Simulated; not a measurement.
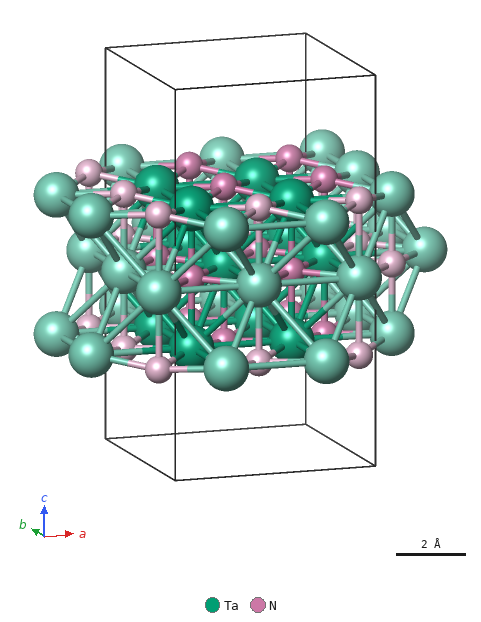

**Figure 1.** The structure (ball-and-stick view of the 2 × 2 repeat of the cell, with the vacuum cut short, seen slightly off an axis; neighbours outside the cell are drawn fainter). Near neighbours in the crystal (not all of them lie inside the picture): Ta has 5 N at 2.06 to 2.19 Å and 8 Ta at 3.00 to 3.07 Å; N has 5 Ta at 2.19 to 2.30 Å; Ta has 6 N at 2.17 to 2.30 Å and 12 Ta at 3.00 to 3.07 Å; N has 6 Ta at 2.06 to 2.17 Å.

**TaN: single-point calculation**

The run: single-point calculation of TaN (slab, 6 atoms in the cell). Method and program: DFT, LDA, PAW with the program's default frozen-core files, scalar-relativistic, no spin polarisation.

It belongs to a series of runs on one base structure; here: core holes in 4f of Ta, PAW files.

**Input file**
```yaml
crystal:
  lattice:
    - [3.0747609995, 0.0, 0.0]
    - [0.0, 3.0747609995, 0.0]
    - [0.0, 0.0, 20.3484]
  atoms:
    - { symbol: Ta, position: [0.25, 0.25, 0.3986165082] }
    - { symbol: "N", position: [0.75, 0.75, 0.3871824211] }
    - { symbol: Ta, position: [0.75, 0.75, 0.5000000026] }
    - { symbol: "N", position: [0.25, 0.25, 0.4999999997] }
    - { symbol: Ta, position: [0.25, 0.25, 0.6013834883] }
    - { symbol: "N", position: [0.75, 0.75, 0.6128175801] }
kpoints:
  mp_grid: { grid: [11, 11, 1] }
scf:
  occupations: { method: fermi_dirac, width: 0.08 }
hamiltonian:
  xc: lda
  pseudopotentials: { kind: paw }
output:
  forces: true
  stress: true
  eigenvalues: true
  core_levels:
    shells: { Ta: ["4f"] }
    counted_from: fermi_level
    add_spin: false
```

Hardware: 2 threads of Intel Xeon (Granite Rapids), 64 GiB of memory available, shared host.

Run as:
```bash
dft run input.yaml --threads 2 --pin off --max-ram 4096MiB --backend cpu --events-out ev --progress --plain --runs-dir out
```

**Output**
```
Engine: dft, x86_64-unknown-linux-gnu
Pseudopotentials: kind: paw
Pseudopotential: Ta, paw, valence charge 13, recommended cutoff 420 eV (normal), Ta.paw
Pseudopotential: N, paw, valence charge 5, recommended cutoff 420 eV (normal), N.paw
Functional definition: SPW92
  exchange = slater_x
  correlation = pw_c
Crystal: 6 atoms, lattice volume = 192.377 Å³
Basis set: ecut = 420 eV, 3773 PW (Γ)
Bands: 33, of which v1, the nominal top of the filled ones, is band 27 counted from 1 (26 counted from 0)
Symmetry: 16 space group operations
Space group: P4/mmm (ITA 123), of the structure as read, at distance tolerance 5.8e-5 Å
k-points: 21 of 121
Non-local potential: Ta, projectors of the file, l = 0: 3, l = 1: 2, l = 2: 2, l = 3: 1
Non-local potential: N, projectors of the file, l = 0: 2, l = 1: 2, l = 2: 1
PAW form: soft (Blöchl's): semilocal exchange-correlation on the pseudo side does not see the compensation charge
PAW frozen core: Ta, regenerated for the run's functional, and the local potential with it (the file was generated under x = pbe(κ = 0.804, μ = 0.2195149727645171), c = pbe(β = 0.06672455060314922))
PAW frozen core: N, regenerated for the run's functional, and the local potential with it (the file was generated under x = pbe(κ = 0.804, μ = 0.2195149727645171), c = pbe(β = 0.06672455060314922))
PAW one-centre angular grid: Ta, 590 points (default); XC on 64 Gauss nodes
PAW one-centre angular grid: N, 110 points (default); XC on 64 Gauss nodes
Initial density: superposition of atomic densities (neutral atoms: chi_scale 0, normalization atom), corrected by the library's trained network
Initial wavefunctions: pseudopotential atomic-orbital guess
Functional: x = slater, c = lda
SCF iter   1: F=—  HF=-30174.147731 eV  |F-HF|=—  |Δ(HF+E_count)|=         —  Δρ=1.10e-2  dr2=3.96e-1  ethr=1.77e-3  ⟨swp⟩=8.2  Hψ=3720  notcnv=0
preconditioner: auto → LDOS  [metal: Δε(μ)=0.028 eV  Ē_g=8.963 eV  σ=0.080 eV  W_gap=0.09  n_scr=34 (ndim 8)  ℏωp=14.7 eV  f_vac=0.601  D(μ)=4.48/eV (n_scr^D=16)  β→1.0]
SCF iter   2: F=—  HF=-30174.088158 eV  |F-HF|=—  |Δ(HF+E_count)|=   5.96e-2  Δρ=5.96e-3  dr2=5.31e-2  ethr=7.33e-4  ⟨swp⟩=3.5  Hψ=1348  notcnv=0
SCF iter   3: F=—  HF=-30174.078502 eV  |F-HF|=—  |Δ(HF+E_count)|=   9.66e-3  Δρ=1.50e-3  dr2=4.34e-3  ethr=9.84e-5  ⟨swp⟩=2.4  Hψ=1164  notcnv=0
SCF iter   4: F=—  HF=-30174.077731 eV  |F-HF|=—  |Δ(HF+E_count)|=   7.71e-4  Δρ=1.78e-4  dr2=1.28e-4  ethr=8.03e-6  ⟨swp⟩=2.8  Hψ=1091  notcnv=0
SCF iter   5: F=—  HF=-30174.077727 eV  |F-HF|=—  |Δ(HF+E_count)|=   4.78e-6  Δρ=4.33e-5  dr2=8.15e-6  ethr=2.36e-7  ⟨swp⟩=2.7  Hψ=1067  notcnv=0
SCF iter   6: F=—  HF=-30174.077883 eV  |F-HF|=—  |Δ(HF+E_count)|=   1.56e-4  Δρ=1.31e-5  dr2=1.11e-6  ethr=1.51e-8  ⟨swp⟩=3.0  Hψ=1345  notcnv=0
SCF iter   7: F=-30174.077882 eV  HF=-30174.077882 eV  |F-HF|=1.22e-8  |Δ(HF+E_count)|=   9.11e-8  Δρ=4.44e-6  dr2=5.72e-8  ethr=1.85e-10  ⟨swp⟩=7.9  Hψ=4188  notcnv=0
SCF 1 converged in 7 iterations: F = -30174.077882 eV  dr2 = 5.72e-8
  greatest PAW one-centre occupation: 1.000 electrons in one spin orbital (limit 2), on the Ta atom at site 2 (counted from 0), in its partial waves of l = 0
── core hole 1/2: 4f of Ta 0 ──
── 4f of Ta 0: 24.873 eV over the cell without the hole, in 10 iterations ──
── core hole 2/2: 4f of Ta 2 ──
── 4f of Ta 2: 24.526 eV over the cell without the hole, in 10 iterations ──
SCF converged after 7 iterations
Free energy (F): -30174.077882 eV
Harris-Foulkes:  -30174.077882 eV  (|F-HF|=1.22e-8)
Internal energy: -30173.989968 eV  (E = F + TS)
E sigma→0 (E₀):  -30174.033925 eV
Entropy (-TS):   -0.087915 eV (-14.652 meV/atom)
Fermi energy:    4.526692 eV
--- Per-component energies (eV) ---
  E_band       = -1037.545856
  E_kinetic    = 1495.769391
  E_local      = -47479.409871  (includes V_loc(G=0)·N_el)
  E_nonlocal   = 201.608614
  E_hartree    = 23001.025609
  E_xc         = -830.056873
  E_vxc        = -841.631783  (∫ρ·V_xc dr)
  E_paw        = -24801.920852  (= ΣΔE_a)
  E_vpaw       = -415.963384  (= ΣTr[D̂ρ^β])
  E_aug_tail   = 0.000762  (compensation charges beyond the density's cutoff)
  E_ewald      = 18237.976412
  E_core_change = 1.016840  (= ΣΔE_core)
  E_smearing   = -0.087915  (= −TS)
  E_closure    = -0.000000  (closes the sum)
  Σ components = -30174.077882   (vs F -30174.077882, Δ=0.00e0)
--- Forces (eV/Å), atoms counted from 1 ---
  atom   1  Ta     0.00000000     0.00000000    -0.00437606
  atom   2  N      0.00000000     0.00000000    -0.00741396
  atom   3  Ta     0.00000000     0.00000000     0.00000000
  atom   4  N     -0.00000000    -0.00000000     0.00000000
  atom   5  Ta     0.00000000     0.00000000     0.00437606
  atom   6  N      0.00000000     0.00000000     0.00741396
  max |Σ_I F_I| component: 8.67e-19 eV/Å
--- Stress (GPa, compression-positive) ---
       -6.996216       0.000000       0.000000
        0.000000      -6.996216       0.000000
        0.000000       0.000000       0.043275
  P = ⅓ Tr σ = -4.6497 GPa (-46.497 kbar)
--- Band table (eV; the first three rows and the last of 21) ---
  k-point 0: bands = ["-64.7571", "-64.7517", "-64.4013", "-31.6332", "-31.4941", "-31.1856", "-31.1856", "-31.0867", "-31.0867", "-30.8490", "-30.8490", "-30.8005", "-13.8494", "-12.2175", "-12.0272", "-3.0290", "-1.4375", "-0.7383", "-0.6392", "-0.6392", "-0.3148", "0.8046", "1.0047", "1.0047", "1.2629", "1.2629", "2.2491", "3.2175", "3.2175", "3.9884", "4.8827", "5.9840", "5.9913"]
  k-point 1: bands = ["-64.7549", "-64.7499", "-64.3998", "-31.6226", "-31.5168", "-31.2101", "-31.1750", "-31.1474", "-31.0816", "-30.8840", "-30.8491", "-30.7835", "-13.7191", "-12.0993", "-11.9026", "-3.0919", "-1.8429", "-1.2316", "-0.9924", "-0.3995", "-0.2250", "-0.0335", "0.5804", "0.8241", "0.9828", "1.7648", "2.7607", "3.2193", "3.3075", "4.0448", "5.3323", "6.1049", "6.1183"]
  k-point 2: bands = ["-64.7492", "-64.7453", "-64.3961", "-31.5967", "-31.5860", "-31.2821", "-31.2794", "-31.1453", "-31.0680", "-30.9626", "-30.8501", "-30.7622", "-13.3566", "-11.7691", "-11.5535", "-3.3000", "-2.9133", "-1.7567", "-1.4617", "-1.1342", "-0.8579", "-0.5108", "-0.2797", "-0.0472", "1.5969", "2.6659", "3.3508", "3.5757", "3.6918", "4.2248", "5.9241", "6.2792", "6.3771"]
  k-point 20: bands = ["-64.7096", "-64.7095", "-64.3615", "-31.6684", "-31.6631", "-31.4877", "-31.4783", "-31.4104", "-31.3723", "-31.1809", "-31.1714", "-30.8725", "-13.0808", "-11.6197", "-11.2850", "-2.5365", "-2.4949", "-2.2931", "-1.0163", "-0.9605", "-0.6653", "-0.3558", "-0.2068", "0.0417", "0.2401", "1.2879", "4.4118", "4.4346", "6.0898", "7.7749", "7.8578", "8.0883", "8.1135"]
--- Core levels from the Fermi level (as output.core_levels.counted_from types it; a hole's nearest image at 3.1 Å) ---
  the holes have no spin, as output.core_levels.add_spin types it
  atom         alike  shell      binding/eV   shift/eV difference/eV images/eV   SCF
  Ta 0             2     4f          24.873     +0.000        24.873         –    10
  Ta 2             1     4f          24.526     -0.347        24.526         –    10
  the dataset of Ta with a 4f hole: scattering error 0.245 eV; outside its bounds: its channels together can move a line by 0.249 eV; free atom: scalar-relativistic, large and small components
  the two lines of Ta's 4f: 4f5/2 +1.080 eV and 4f7/2 -0.810 eV off its levels, 3 : 4 in strength
```

**Key numbers**

- outcome: converged
- electrons treated: 54
- free energy: −30174.0779 eV
- Fermi energy: 4.527 eV
- largest force (length of the vector): 0.007 eV/Å
- wall time: 11 s (CPU time 20 s)
- peak memory: 0.58 GiB

**Remarks**

Spin–orbit coupling is left out, which matters for Ta.
